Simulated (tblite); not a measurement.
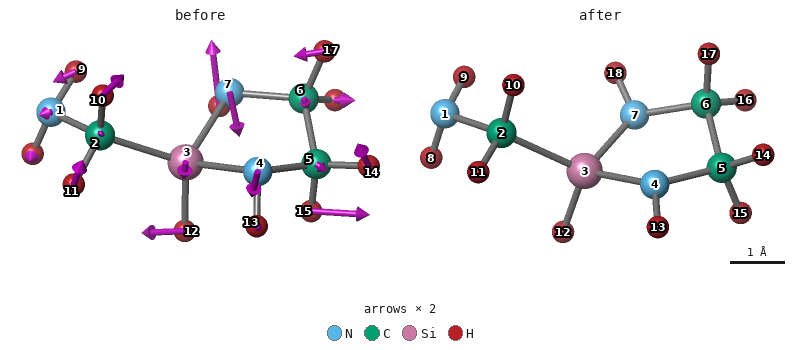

The structure of C$_{3}$H$_{11}$N$_{3}$Si before (left) and after (right) a relaxation, at one scale. The purple arrows give the displacements, magnified 2 times.

A ball-and-stick model, seen from a free direction.

Theory: GFN2-xTB geometry optimisation, gas phase in tblite. 

Q: What changed between the two?

A: After 100 geometry steps the energy has fallen by 1.043 eV. H18 moves most after the best rigid fit: 0.68 Å. Largest moves by element: H 0.68 Å, N 0.47 Å, Si 0.23 Å, C 0.12 Å. Some distances before and after: Si3–N4 1.809 → 1.720 Å, C2–Si3 1.817 → 1.905 Å, N4–H13 1.058 → 1.006 Å, N7–H18 1.051 → 1.006 Å. Bond angles that change, for instance: Si3–N7–H18 104.4° → 125.6°, Si3–N4–H13 105.1° → 123.3°, Si3–N4–C5 96.3° → 109.4°. Cost: 0.68 s on 1 thread of Arm Neoverse V1, on a shared host.
